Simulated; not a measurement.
# 1T-PtS2 5 layers, AA: dipole of the cell against applied field, fitted and tested on a withheld row

System: 1T-PtS2 5 layers, AA, 10 S and 5 Pt in the cell. Cell as run: a = 3.574, b = 3.574, c = 39.234 Å, angles 90.0, 90.0, 120.0°, 15 atoms. From the study “5-layer 1T-PtS2 (AA) in a perpendicular field”.

Method: plane-wave DFT, PBE-D3(BJ), built-in PAW; response to a field along the normal, atoms held. The program's warnings: xc potential rough in thin density. Semilocal functionals give gaps that are too small, and excitons are not included. Spin-orbit coupling is left out, which matters for the bands of elements this heavy.

Results; the value marked ? is withheld:

```tsv
applied field (V/Å)	dipole of the cell (e·Å)
-0.2	-0.2720
-0.1	-0.1359
0	0.0000
0.1	0.1359
0.2	0.2720
0.35	?
```

**Question.** What dipole of the cell should the row at applied field = 0.35 V/Å hold? Fit a suitable law to the other rows.

**Law.** In a weak field the induced dipole is proportional to the field, so the points should lie on a straight line whose intercept is the permanent dipole. In symbols, p = c0 + c1 F, with dipole of the cell in e·Å.

**Fit.** Least squares on 5 rows: the means are -5.5511e-18 for F and 0 for the value; the sums about the means are Sxx = 0.1 and Sxy = 0.13598. So c1 = Sxy/Sxx = 1.3598 and c0 = 0 − c1 × (-5.5511e-18) = 0.

```tsv
applied field (V/Å)	computed	fit	computed − fit
-0.2	-0.2720	-0.27196	-0.00004
-0.1	-0.1359	-0.13598	0.00008
0	0.0000	0.00000	0.00000
0.1	0.1359	0.13598	-0.00008
0.2	0.2720	0.27196	0.00004
```

The slope, 1.36 e Å²/V, is the response of the cell; times 14.40 eV Å it is a polarisability volume α of 19.6 Å³. Over the cell's area of 11.06 Å², 4πα/A = 22.2 Å, which in a slab model is d (1 − 1/ε).

**Prediction.** At applied field = 0.35 V/Å the law predicts 0.47593 e·Å. The computed value is 0.4765 e·Å, 0.00057 above the prediction (0.1 % of it). The row lies beyond the fitted rows, so this is an extrapolation. The miss is 10 times the rms residual of the fit, 0.00006.

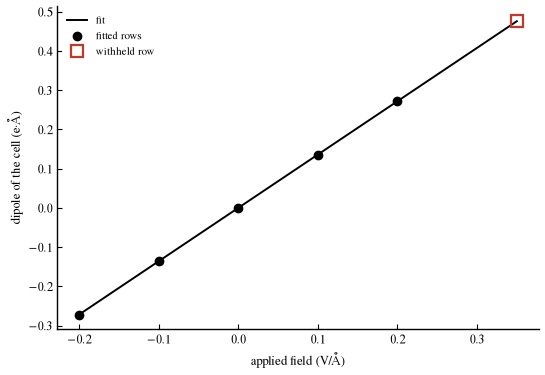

The rows, the fitted law and the withheld row.

Measured cost of this study's runs, whether or not they are used above (PBE-D3(BJ), PtS2, 15 atoms, k-mesh 18×18×1, cutoff 420 eV), all on 4 threads of Intel Xeon Platinum 8175M at 2.50GHz (Skylake/Cascade Lake), shared host:

| run | runs | wall time |
| --- | --- | --- |
| SCF, bands and DOS | 2 | 2.3 to 2.4 min each |
| SCF and bands | 4 | 90 to 92 s each |

[Logs are printed without paths, hosts, clocks, repeated set-up lines and the standing remarks that a program may print on its own settings, such as how far it seeks lower states.]

[Hosts, paths, dates, database ids (printed as entryN), source tags and the programs' standing remarks are cut or masked in the printed files.]

[Maps of the electrostatic potential energy from the program leave out the sawtooth potential of an applied field or a dipole correction, so their vacuum need not be flat; planar profiles and work functions include it.]
